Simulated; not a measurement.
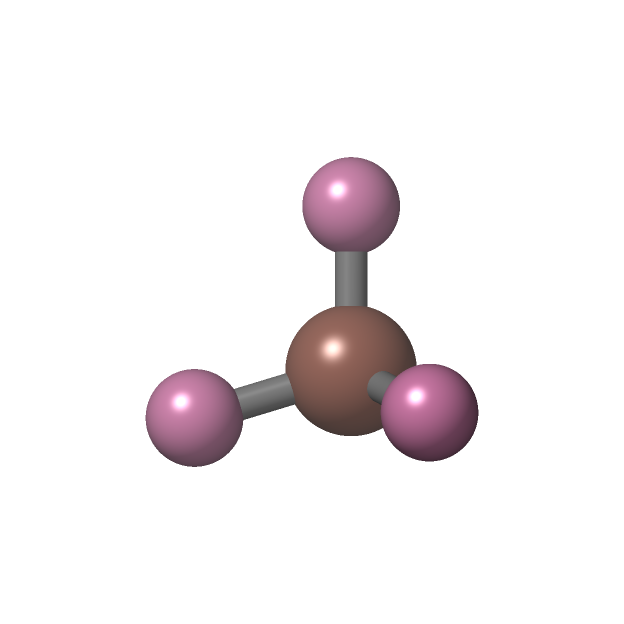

A ball-and-stick model of a molecule. Colours: hydrogen pink, nitrogen brown.

Computed geometry: PBE0-D4/def2-TZVP optimisation.

Identify the structure.

It has 4 atoms: 1 nitrogen and 3 hydrogen (NH₃). The point group is C3v. Coordination: 1 N trigonal pyramidal.

Time and hardware: the PBE0-D4/def2-TZVP relaxation behind this (4 atoms in its input) took 0.45 s of wall time on 8 threads of Arm Neoverse V1. The host was shared with other jobs. The program was a development build.
